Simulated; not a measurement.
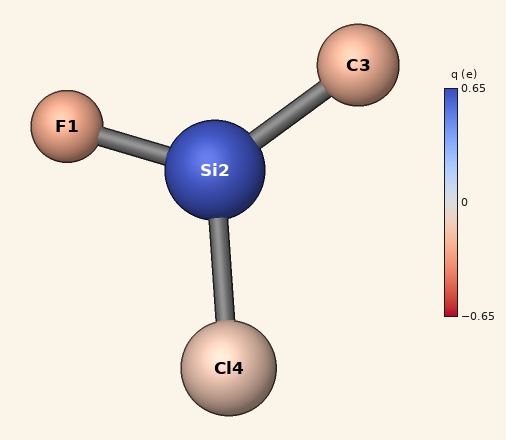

Atoms are coloured by their Mulliken charges. The computed structure is the end point of a PBE0-D4/def2-TZVP optimisation. No frequency run is at hand to confirm it as a minimum. Method: RKS PBE0-D4/def2-TZVP.

List the Mulliken charges.

```tsv
atom	value (e)
F1	−0.26
Si2	0.61
C3	−0.22
Cl4	−0.14
```

Mulliken values depend strongly on the basis set and can even reverse the polarity of a bond.

Cost: the PBE0-D4/def2-TZVP run behind this (4 atoms in its input) needed 17 s of wall time on 2 threads of Arm Neoverse V2. The host was shared, and the program was a development build.
